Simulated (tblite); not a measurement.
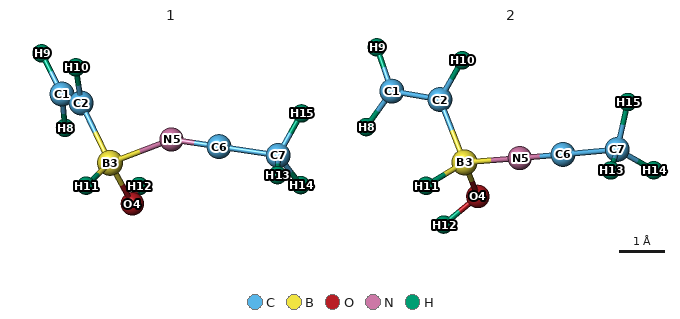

Two geometries of C$_{4}$H$_{8}$BNO, drawn at one scale. One is the start of a relaxation, the other its converged end. The picture is a ball-and-stick view, seen at a tilt.

All numbers below come from GFN2-xTB geometry optimisation, gas phase in tblite. 

Q: Which of the two is the end point?

A: Structure 1 is the relaxed one. The largest moves after the best rigid fit, 1.19 Å, are those of H10 and H12. Largest moves by element: H 1.19 Å, O 0.67 Å, N 0.58 Å, B 0.48 Å, C 0.47 Å. Near-neighbour distances that change, for instance: B3–N5 1.479 → 1.683 Å, B3–O4 1.472 → 1.407 Å, O4–H12 1.013 → 0.957 Å, C7–H13 1.137 → 1.090 Å. Bond angles that change, for instance: B3–N5–C6 179.6° → 151.5°, N5–B3–H11 111.3° → 98.7°, C2–B3–H11 105.6° → 116.2°. Groups turn about B3–O4 by about 130°, C2–B3 by about 50°. The energy falls by 50.6 kJ/mol in 212 geometry steps.

Time and hardware: the GFN2-xTB geometry optimisation behind this (15 atoms in its input) needed 1.8 s on one thread of Arm Neoverse N1, with a peak memory of 0.18 GiB. The host was shared, so the time is rough.
